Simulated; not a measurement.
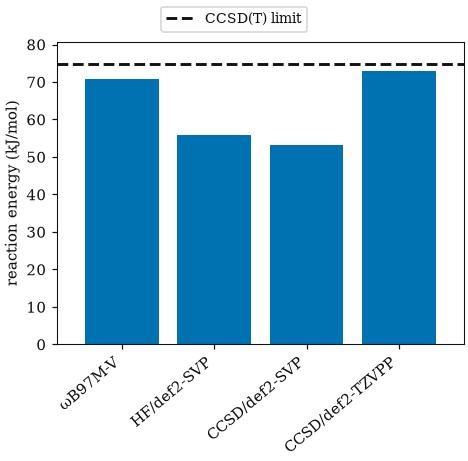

Electronic reaction energy of CH₅BrGe ([CH3][GeH2][Br]) + C₃H₉N (CC(C)N) → C₄H₁₁N (CNC(C)C) + GeH₃Br ([GeH3][Br]) (SMILES in brackets) at several levels (functionals in def2-TZVPP unless a basis is named), isolated molecules at PBE0-D4 triple-zeta geometries, minima by their frequencies, no zero-point or thermal terms. The line is frozen-core CCSD(T) at the basis limit (MP2 extrapolated from triple and quadruple zeta, plus CCSD(T) less MP2 in a smaller set). The distance of HF/def2-SVP, CCSD/def2-SVP and CCSD/def2-TZVPP to the limit includes basis error.

What do zero-point energy and temperature add?

Zero-point change −3.4 kJ/mol; at 298.15 K and 1 bar the CCSD(T) limit plus thermal terms gives an enthalpy of reaction of 70.5 and a free energy of 75.3 kJ/mol (harmonic PBE0-D4 modes, ideal gas).

Give the values.

```csv
level,kJ/mol,less CCSD(T) limit
ωB97M-V,70.7,−4.0
HF/def2-SVP,55.8,−18.9
CCSD/def2-SVP,53.2,−21.5
CCSD/def2-TZVPP,72.9,−1.8
CCSD(T) limit,74.7,0.0
```

Known limits of this run: no scalar relativity up to krypton; outer-core shells are correlated without core-valence functions, which makes the correlated values less sure; one conformer of each flexible molecule.
